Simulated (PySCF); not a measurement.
Geometry relaxation, with input and output: C7H6ClO2 (charge −1)

- system: C7H6ClO2, charge −1
- method: PBE0-D3(BJ)/ma-def2-SVP geometry optimisation, gas phase (PySCF 2.14.0)

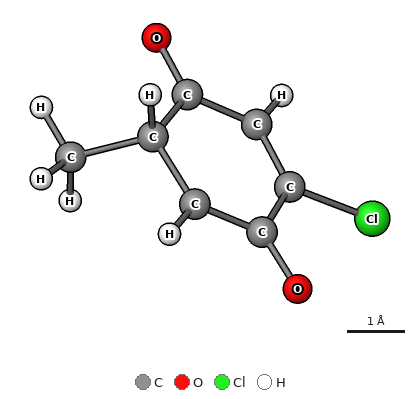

Figure 1. The starting structure (ball-and-stick view, seen at a tilt).

## The input
```
{"job": {"xc": "PBE0", "basis": "ma-def2-SVP", "d3": "d3bj", "grid": 1, "kind": "geom"}, "charge": -1, "multiplicity": 1}
C      2.043682     0.079807    -0.495288
C      0.873196    -0.033260     0.498299
C      0.052505     1.205956     0.494033
C     -1.312834     1.289139     0.271255
O     -2.006443     2.333532     0.269166
C     -1.916547    -0.032839     0.014981
Cl    -3.612416    -0.024358    -0.308083
C     -1.273583    -1.224686    -0.000612
C      0.135971    -1.331628     0.230244
O      0.736363    -2.410763     0.218598
H      1.657251     0.254359    -1.497881
H      2.616785    -0.846070    -0.495543
H      2.695357     0.909136    -0.225465
H      0.589632     2.128456     0.673661
H     -1.813055    -2.141258    -0.205214
H      1.318882    -0.156508     1.499723
```

The first line tells a small driver script what to run in PySCF; the rest is the geometry in Å.

Run on 1 CPU thread, shared host.

Launched with:
```bash
OMP_NUM_THREADS=1 python <driver script> task.json out
```

## The program's output
```
step   0  E = -879.98726439  max force = 0.012154
step   1  E = -879.98917858  max force = 0.002471
step   2  E = -879.98921288  max force = 0.000257
step   3  E = -879.98921820  max force = 0.000965
step   4  E = -879.98899091  max force = 0.005388
step   5  E = -879.98921841  max force = 0.002242
step   6  E = -879.98924201  max force = 0.000939
step   7  E = -879.98925310  max force = 0.000639
step   8  E = -879.98897540  max force = 0.005216
step   9  E = -879.98922533  max force = 0.002521
step  10  E = -879.98928806  max force = 0.001301
step  11  E = -879.98930961  max force = 0.000218
step  12  E = -879.98930381  max force = 0.000289
step  13  E = -879.98930476  max force = 0.000124
step  14  E = -879.98930472  max force = 0.000166
step  15  E = -879.98930458  max force = 0.000138
optimisation converged
```

## Trajectory as extended XYZ (Å, eV, eV/Å), 14 of the 16 frames kept, from step=0 to step=15
```
16
Properties=species:S:1:pos:R:3:forces:R:3 step=0 energy=-23945.67314
C     2.0437    0.0798   -0.4953   -0.3093  -0.2158   0.3718
C     0.8732   -0.0333    0.4983    0.0473   0.1122  -0.4183
C     0.0525    1.2060    0.4940    0.1111  -0.3715   0.0384
C    -1.3128    1.2891    0.2713    0.3551   0.6250   0.1576
O    -2.0064    2.3335    0.2692   -0.4803   0.2518  -0.0661
C    -1.9165   -0.0328    0.0150   -0.1051  -0.1030  -0.0576
Cl   -3.6124   -0.0244   -0.3081   -0.3277  -0.0002  -0.0405
C    -1.2736   -1.2247   -0.0006   -0.1994  -0.3890  -0.1065
C     0.1360   -1.3316    0.2302    0.5803  -0.0184   0.2714
O     0.7364   -2.4108    0.2186   -0.1266   0.0461  -0.0324
H     1.6572    0.2544   -1.4979   -0.1362   0.1082  -0.3971
H     2.6168   -0.8461   -0.4955    0.2918  -0.3578  -0.0109
H     2.6954    0.9091   -0.2255    0.2344   0.3403   0.0723
H     0.5896    2.1285    0.6737    0.1322   0.4493   0.0795
H    -1.8131   -2.1413   -0.2052   -0.1637  -0.2901  -0.0666
H     1.3189   -0.1565    1.4997    0.0961  -0.1871   0.2052
16
Properties=species:S:1:pos:R:3:forces:R:3 step=1 energy=-23945.72523
C     2.0641    0.0502   -0.4882    0.0522   0.0140  -0.0559
C     0.8740   -0.0342    0.4769    0.0570  -0.0286   0.1139
C     0.0668    1.2214    0.4904    0.0810   0.1271   0.0013
C    -1.3031    1.3252    0.2800   -0.1010  -0.0384  -0.0298
O    -2.0278    2.3520    0.2774    0.0515   0.0034   0.0165
C    -1.9252   -0.0203    0.0185   -0.0679   0.0018  -0.0026
Cl   -3.6404    0.0121   -0.2789    0.0061  -0.0146   0.0002
C    -1.3020   -1.2286   -0.0091    0.0113   0.0244   0.0124
C     0.1245   -1.3299    0.2208   -0.0417  -0.0524  -0.0403
O     0.7090   -2.4142    0.2052    0.0142   0.0193   0.0108
H     1.7009    0.2183   -1.5154    0.0182  -0.0007   0.0225
H     2.6529   -0.8811   -0.4667   -0.0143   0.0170   0.0135
H     2.7178    0.8971   -0.2222   -0.0301  -0.0255  -0.0076
H     0.6095    2.1562    0.6764   -0.0143  -0.0377  -0.0016
H    -1.8494   -2.1511   -0.2116   -0.0039  -0.0064  -0.0007
H     1.3060   -0.2004    1.4905   -0.0183  -0.0026  -0.0527
16
Properties=species:S:1:pos:R:3:forces:R:3 step=2 energy=-23945.72617
C     2.0760    0.0448   -0.4791   -0.0031  -0.0011  -0.0075
C     0.8727   -0.0378    0.4715   -0.0019   0.0043  -0.0046
C     0.0701    1.2229    0.4807   -0.0089  -0.0045  -0.0101
C    -1.3035    1.3282    0.2801   -0.0007   0.0070  -0.0048
O    -2.0198    2.3607    0.2836    0.0036  -0.0105   0.0058
C    -1.9345   -0.0142    0.0230    0.0053  -0.0102  -0.0006
Cl   -3.6517    0.0182   -0.2600    0.0115   0.0079   0.0052
C    -1.3117   -1.2231   -0.0125   -0.0132   0.0062   0.0011
C     0.1168   -1.3293    0.2035    0.0060   0.0005  -0.0008
O     0.6997   -2.4139    0.1758   -0.0014  -0.0016  -0.0055
H     1.7272    0.2111   -1.5109    0.0090  -0.0026   0.0052
H     2.6636   -0.8864   -0.4464   -0.0045   0.0070   0.0034
H     2.7244    0.8922   -0.2056   -0.0056  -0.0059   0.0017
H     0.6142    2.1553    0.6665    0.0010  -0.0032   0.0020
H    -1.8619   -2.1446   -0.2147    0.0029   0.0075   0.0033
H     1.2909   -0.2125    1.4875   -0.0001  -0.0007   0.0064
16
Properties=species:S:1:pos:R:3:forces:R:3 step=3 energy=-23945.72631
C     2.0922    0.0371   -0.4651   -0.0293  -0.0088   0.0185
C     0.8693   -0.0442    0.4599   -0.0169   0.0174  -0.0496
C     0.0748    1.2223    0.4675   -0.0346  -0.0488  -0.0106
C    -1.3015    1.3339    0.2844    0.0422   0.0082   0.0039
O    -2.0112    2.3704    0.2982   -0.0141  -0.0017   0.0048
C    -1.9427   -0.0048    0.0335    0.0247   0.0030   0.0013
Cl   -3.6631    0.0368   -0.2234   -0.0015   0.0058   0.0029
C    -1.3250   -1.2156   -0.0167   -0.0067  -0.0040   0.0016
C     0.1070   -1.3287    0.1731    0.0151   0.0141   0.0079
O     0.6866   -2.4138    0.1154   -0.0027  -0.0038  -0.0092
H     1.7662    0.2052   -1.5036    0.0022  -0.0018  -0.0077
H     2.6763   -0.8952   -0.4209    0.0019  -0.0016  -0.0035
H     2.7357    0.8825   -0.1769    0.0085   0.0069   0.0086
H     0.6245    2.1509    0.6536    0.0074   0.0102   0.0033
H    -1.8809   -2.1336   -0.2185    0.0001   0.0054   0.0024
H     1.2653   -0.2313    1.4825    0.0038  -0.0005   0.0253
16
Properties=species:S:1:pos:R:3:forces:R:3 step=5 energy=-23945.72632
C     2.1459    0.0008   -0.4183   -0.0612  -0.0149   0.0623
C     0.8564   -0.0717    0.4062   -0.0446   0.0406  -0.1153
C     0.0978    1.2179    0.4211   -0.0641  -0.1044  -0.0053
C    -1.2852    1.3580    0.3162    0.1110  -0.0089   0.0175
O    -1.9693    2.4087    0.3817   -0.0418   0.0261   0.0055
C    -1.9670    0.0362    0.0847    0.0493   0.0275   0.0034
Cl   -3.6979    0.1148   -0.0621   -0.0276  -0.0003  -0.0046
C    -1.3747   -1.1820   -0.0304    0.0143  -0.0248  -0.0018
C     0.0672   -1.3209    0.0462    0.0046   0.0287   0.0213
O     0.6258   -2.4019   -0.1400    0.0142  -0.0076  -0.0006
H     1.9083    0.1826   -1.4772   -0.0172   0.0052  -0.0316
H     2.7120   -0.9388   -0.3404    0.0112  -0.0195  -0.0177
H     2.7745    0.8331   -0.0693    0.0336   0.0271   0.0168
H     0.6735    2.1294    0.6077    0.0165   0.0299   0.0059
H    -1.9567   -2.0835   -0.2322   -0.0061  -0.0040  -0.0017
H     1.1655   -0.3114    1.4500    0.0081  -0.0006   0.0458
16
Properties=species:S:1:pos:R:3:forces:R:3 step=6 energy=-23945.72696
C     2.1265    0.0160   -0.4429   -0.0285  -0.0086   0.0223
C     0.8608   -0.0622    0.4177   -0.0084   0.0134  -0.0470
C     0.0907    1.2186    0.4353   -0.0275  -0.0483   0.0021
C    -1.2909    1.3483    0.3183    0.0404   0.0068   0.0016
O    -1.9858    2.3928    0.3783   -0.0179   0.0065   0.0067
C    -1.9585    0.0212    0.0766    0.0188   0.0157   0.0011
Cl   -3.6874    0.0891   -0.1040   -0.0143  -0.0036   0.0013
C    -1.3583   -1.1950   -0.0221    0.0096  -0.0130  -0.0022
C     0.0816   -1.3248    0.0855    0.0195   0.0170   0.0148
O     0.6512   -2.4068   -0.0599   -0.0135  -0.0060  -0.0112
H     1.8562    0.2016   -1.4940   -0.0058   0.0036  -0.0113
H     2.6959   -0.9237   -0.3854    0.0046  -0.0104  -0.0077
H     2.7653    0.8482   -0.1103    0.0155   0.0137   0.0097
H     0.6592    2.1358    0.6204    0.0059   0.0138   0.0039
H    -1.9330   -2.1010   -0.2249   -0.0027  -0.0030  -0.0003
H     1.2015   -0.2853    1.4554    0.0043   0.0023   0.0162
16
Properties=species:S:1:pos:R:3:forces:R:3 step=7 energy=-23945.72726
C     2.1248    0.0192   -0.4546   -0.0184  -0.0078   0.0193
C     0.8627   -0.0644    0.4097   -0.0098   0.0115  -0.0328
C     0.0926    1.2160    0.4411   -0.0176  -0.0328  -0.0017
C    -1.2897    1.3467    0.3360    0.0308   0.0026   0.0064
O    -1.9843    2.3905    0.4104   -0.0135   0.0047   0.0048
C    -1.9589    0.0212    0.0903    0.0141   0.0101   0.0024
Cl   -3.6893    0.0894   -0.0765   -0.0118  -0.0019   0.0009
C    -1.3593   -1.1943   -0.0205    0.0059  -0.0079  -0.0014
C     0.0815   -1.3244    0.0735    0.0110   0.0092   0.0040
O     0.6495   -2.4050   -0.0873   -0.0056  -0.0020  -0.0041
H     1.8515    0.2139   -1.5034   -0.0073   0.0040  -0.0095
H     2.6926   -0.9221   -0.4070    0.0052  -0.0078  -0.0087
H     2.7666    0.8474   -0.1172    0.0115   0.0102   0.0071
H     0.6624    2.1319    0.6295    0.0043   0.0105   0.0032
H    -1.9355   -2.0991   -0.2246   -0.0021  -0.0020  -0.0016
H     1.2075   -0.2943    1.4449    0.0033  -0.0005   0.0117
16
Properties=species:S:1:pos:R:3:forces:R:3 step=8 energy=-23945.71970
C     2.0288    0.1499   -0.7605    0.1722   0.0396  -0.1065
C     0.8979   -0.0879    0.2339    0.0597  -0.0903   0.2606
C     0.1434    1.1437    0.5985    0.1544   0.2682  -0.0252
C    -1.2304    1.2501    0.7708   -0.1662  -0.0715   0.0996
O    -1.9007    2.2331    1.1751    0.0203   0.0211  -0.0792
C    -1.9289   -0.0325    0.4124   -0.0855  -0.0754   0.0074
Cl   -3.6677    0.0110    0.5333    0.0517   0.0070   0.0132
C    -1.3552   -1.2015    0.0169   -0.0447   0.0695   0.0351
C     0.0790   -1.2984   -0.1663   -0.1300  -0.0960  -0.1261
O     0.6030   -2.3182   -0.6164    0.0603   0.0096   0.0195
H     1.6313    0.5499   -1.7085   -0.0056  -0.0025   0.0590
H     2.5521   -0.7957   -0.9746    0.0126   0.0465   0.0029
H     2.7525    0.8820   -0.3610   -0.0742  -0.0507  -0.0449
H     0.7387    2.0307    0.8506   -0.0211  -0.0603  -0.0110
H    -1.9582   -2.0784   -0.2291    0.0149   0.0144  -0.0121
H     1.3818   -0.4638    1.1712   -0.0191  -0.0291  -0.0924
16
Properties=species:S:1:pos:R:3:forces:R:3 step=9 energy=-23945.72650
C     2.0818    0.0797   -0.6132    0.0860   0.0143  -0.0449
C     0.8847   -0.0800    0.3232    0.0201  -0.0305   0.1296
C     0.1150    1.1820    0.5239    0.0787   0.1278  -0.0175
C    -1.2694    1.3068    0.5572   -0.0890  -0.0288   0.0520
O    -1.9608    2.3278    0.7987    0.0270  -0.0009  -0.0618
C    -1.9500    0.0003    0.2525   -0.0434  -0.0369   0.0019
Cl   -3.6907    0.0608    0.2286    0.0227   0.0055   0.0089
C    -1.3571   -1.1974   -0.0023   -0.0238   0.0377   0.0158
C     0.0867   -1.3170   -0.0456   -0.0608  -0.0499  -0.0642
O     0.6396   -2.3742   -0.3509    0.0318  -0.0037   0.0256
H     1.7422    0.3802   -1.6178   -0.0061   0.0047   0.0282
H     2.6328   -0.8697   -0.6994    0.0048   0.0246  -0.0026
H     2.7636    0.8620   -0.2404   -0.0354  -0.0267  -0.0202
H     0.6955    2.0854    0.7456   -0.0112  -0.0291  -0.0015
H    -1.9455   -2.0892   -0.2289    0.0063   0.0083  -0.0058
H     1.3027   -0.3842    1.3140   -0.0078  -0.0164  -0.0434
16
Properties=species:S:1:pos:R:3:forces:R:3 step=10 energy=-23945.72821
C     2.0856    0.0804   -0.6028    0.0424  -0.0023  -0.0280
C     0.8839   -0.0832    0.3292    0.0204  -0.0127   0.0669
C     0.1154    1.1819    0.5226    0.0349   0.0639   0.0054
C    -1.2699    1.3082    0.5442   -0.0533  -0.0077   0.0152
O    -1.9613    2.3341    0.7628    0.0274  -0.0071  -0.0277
C    -1.9512   -0.0005    0.2495   -0.0268  -0.0206   0.0050
Cl   -3.6914    0.0610    0.2314    0.0127   0.0013   0.0041
C    -1.3587   -1.1985   -0.0034   -0.0143   0.0186   0.0038
C     0.0851   -1.3190   -0.0472   -0.0284  -0.0214  -0.0370
O     0.6389   -2.3757   -0.3529    0.0159   0.0054   0.0209
H     1.7468    0.3821   -1.6071   -0.0012   0.0033   0.0174
H     2.6415   -0.8658   -0.6894    0.0021   0.0128  -0.0012
H     2.7620    0.8649   -0.2268   -0.0215  -0.0131  -0.0112
H     0.6959    2.0849    0.7434   -0.0065  -0.0159  -0.0068
H    -1.9473   -2.0902   -0.2290    0.0018   0.0043  -0.0029
H     1.2967   -0.3916    1.3202   -0.0056  -0.0088  -0.0239
16
Properties=species:S:1:pos:R:3:forces:R:3 step=12 energy=-23945.72864
C     2.0803    0.0769   -0.5823   -0.0072   0.0012  -0.0007
C     0.8855   -0.0808    0.3641   -0.0038  -0.0033  -0.0078
C     0.1100    1.1854    0.5283   -0.0021  -0.0058  -0.0002
C    -1.2756    1.3131    0.4935    0.0053   0.0003  -0.0072
O    -1.9705    2.3467    0.6556   -0.0002  -0.0012   0.0148
C    -1.9502   -0.0014    0.2075    0.0016   0.0005   0.0016
Cl   -3.6883    0.0596    0.1432   -0.0015   0.0024  -0.0022
C    -1.3510   -1.2028   -0.0096    0.0003  -0.0007  -0.0043
C     0.0932   -1.3266    0.0012    0.0030  -0.0008   0.0043
O     0.6563   -2.3933   -0.2471    0.0045   0.0102   0.0076
H     1.7278    0.3604   -1.5866    0.0001  -0.0027  -0.0046
H     2.6470   -0.8635   -0.6579   -0.0011  -0.0028   0.0009
H     2.7491    0.8758   -0.2258    0.0019   0.0002  -0.0005
H     0.6841    2.0941    0.7392   -0.0004   0.0012  -0.0003
H    -1.9330   -2.0991   -0.2338   -0.0013  -0.0009  -0.0008
H     1.3067   -0.3716    1.3547    0.0008   0.0022  -0.0005
16
Properties=species:S:1:pos:R:3:forces:R:3 step=13 energy=-23945.72866
C     2.0789    0.0760   -0.5839   -0.0017   0.0016  -0.0039
C     0.8857   -0.0798    0.3645   -0.0034   0.0034   0.0015
C     0.1100    1.1860    0.5292    0.0016  -0.0022  -0.0062
C    -1.2756    1.3127    0.4962    0.0033   0.0016   0.0056
O    -1.9710    2.3451    0.6640   -0.0016  -0.0016   0.0043
C    -1.9496   -0.0013    0.2060   -0.0026   0.0030  -0.0043
Cl   -3.6874    0.0616    0.1351   -0.0006  -0.0016   0.0001
C    -1.3503   -1.2028   -0.0109    0.0035   0.0043   0.0015
C     0.0939   -1.3261    0.0040   -0.0016  -0.0046  -0.0034
O     0.6586   -2.3925   -0.2414    0.0005  -0.0051   0.0064
H     1.7252    0.3570   -1.5886   -0.0003  -0.0017  -0.0007
H     2.6449   -0.8651   -0.6581   -0.0006  -0.0001   0.0006
H     2.7488    0.8752   -0.2303    0.0000   0.0002  -0.0006
H     0.6837    2.0949    0.7402   -0.0008  -0.0001   0.0025
H    -1.9319   -2.0990   -0.2369    0.0000   0.0012  -0.0010
H     1.3080   -0.3691    1.3551    0.0042   0.0017  -0.0022
16
Properties=species:S:1:pos:R:3:forces:R:3 step=14 energy=-23945.72866
C     2.0782    0.0755   -0.5848   -0.0005   0.0032  -0.0049
C     0.8859   -0.0795    0.3648   -0.0004  -0.0008   0.0031
C     0.1099    1.1860    0.5299    0.0028   0.0054  -0.0063
C    -1.2757    1.3129    0.4978   -0.0067  -0.0046   0.0025
O    -1.9715    2.3447    0.6677    0.0033   0.0012   0.0033
C    -1.9495   -0.0006    0.2051    0.0047  -0.0014  -0.0039
Cl   -3.6872    0.0613    0.1307    0.0016   0.0025   0.0020
C    -1.3496   -1.2019   -0.0114   -0.0007  -0.0086  -0.0019
C     0.0945   -1.3263    0.0053   -0.0048   0.0051   0.0007
O     0.6592   -2.3932   -0.2383   -0.0031  -0.0016   0.0065
H     1.7236    0.3552   -1.5896   -0.0002  -0.0011   0.0005
H     2.6440   -0.8657   -0.6584    0.0001   0.0005   0.0004
H     2.7485    0.8752   -0.2328   -0.0005   0.0001  -0.0008
H     0.6836    2.0948    0.7413    0.0001  -0.0003   0.0033
H    -1.9311   -2.0978   -0.2384   -0.0009  -0.0001  -0.0016
H     1.3091   -0.3679    1.3553    0.0051   0.0005  -0.0030
16
Properties=species:S:1:pos:R:3:forces:R:3 step=15 energy=-23945.72866
C     2.0778    0.0756   -0.5853   -0.0017   0.0017  -0.0051
C     0.8860   -0.0794    0.3650   -0.0008  -0.0020   0.0037
C     0.1101    1.1862    0.5303    0.0018   0.0006  -0.0071
C    -1.2756    1.3125    0.4984   -0.0028   0.0009   0.0019
O    -1.9712    2.3443    0.6692   -0.0005  -0.0011   0.0025
C    -1.9492   -0.0008    0.2045    0.0009   0.0007  -0.0026
Cl   -3.6868    0.0621    0.1287    0.0004   0.0005   0.0018
C    -1.3496   -1.2023   -0.0117    0.0000   0.0001  -0.0004
C     0.0945   -1.3264    0.0061   -0.0024   0.0010   0.0001
O     0.6592   -2.3935   -0.2365    0.0000  -0.0019   0.0060
H     1.7226    0.3547   -1.5900   -0.0002  -0.0007   0.0000
H     2.6436   -0.8657   -0.6587    0.0007   0.0002   0.0002
H     2.7483    0.8754   -0.2340   -0.0007   0.0004  -0.0003
H     0.6836    2.0951    0.7420   -0.0001  -0.0005   0.0034
H    -1.9311   -2.0981   -0.2392    0.0001   0.0007  -0.0014
H     1.3097   -0.3672    1.3554    0.0053  -0.0006  -0.0028
```

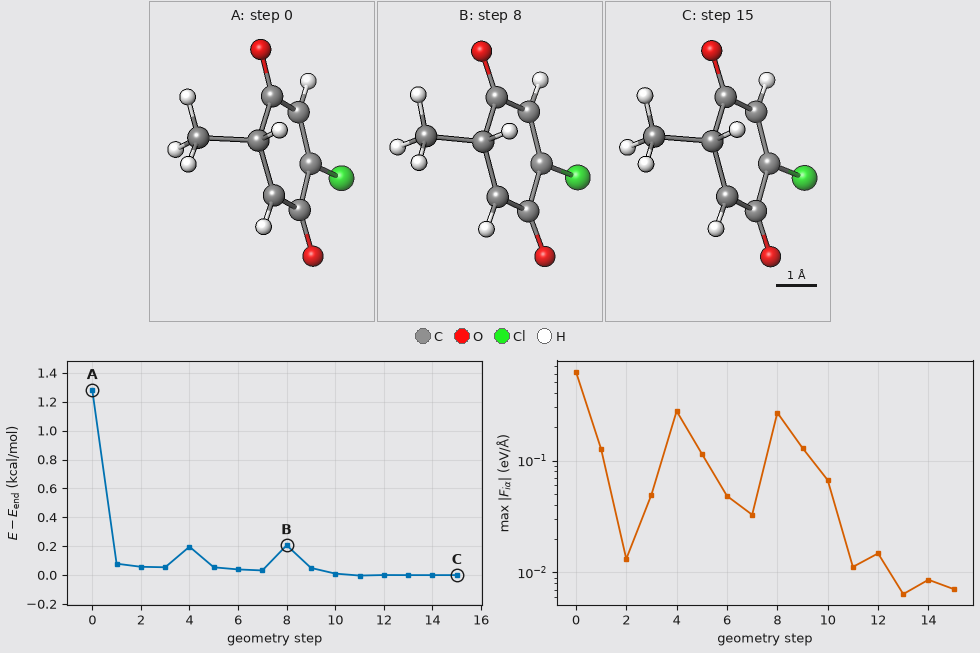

Figure 2. Frames of the relaxation (ball-and-stick view, seen at a tilt) above the curves, on which the letters mark them (steps are counted from 0).

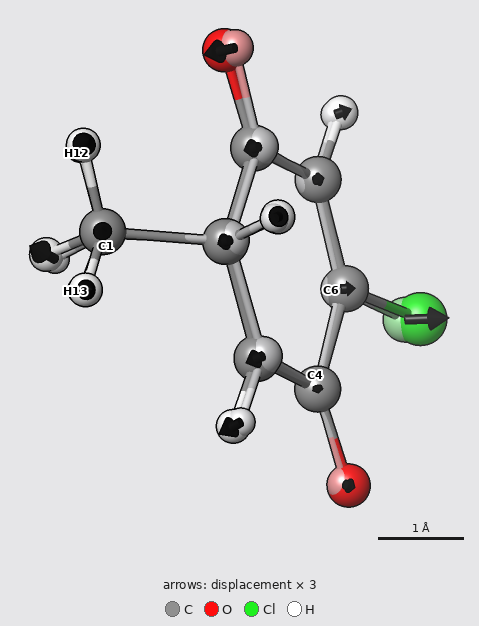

Figure 3. Start (faint) and end (solid) with the displacements as black arrows, magnified 3 times (ball-and-stick view, seen at a tilt). The two geometries are laid on each other by the best rigid fit. The energy falls by 1.28 kcal/mol in 15 geometry steps. The largest force component goes from 0.62 to 0.0071 eV/Å. Cl7 moves most after the best rigid fit: 0.18 Å. Largest moves by element: Cl 0.18 Å, H 0.17 Å, O 0.16 Å, C 0.09 Å. Distances before and after: C4–C6 1.476 → 1.505 Å, C8–C9 1.432 → 1.450 Å, C6–Cl7 1.726 → 1.740 Å, C1–H11 1.089 → 1.102 Å. Among the angles that change: C9–C2–H16 105.1° → 101.3°. (Atoms are counted from 1 in the order of the input.)

## Results in brief

- outcome: converged
- total energy: −879.989305 hartree
- point group: C1
- wall time: 5.3 min
- peak memory: 1 GiB

Hardware used: one thread of Arm Neoverse V2. The machine was shared with other jobs.
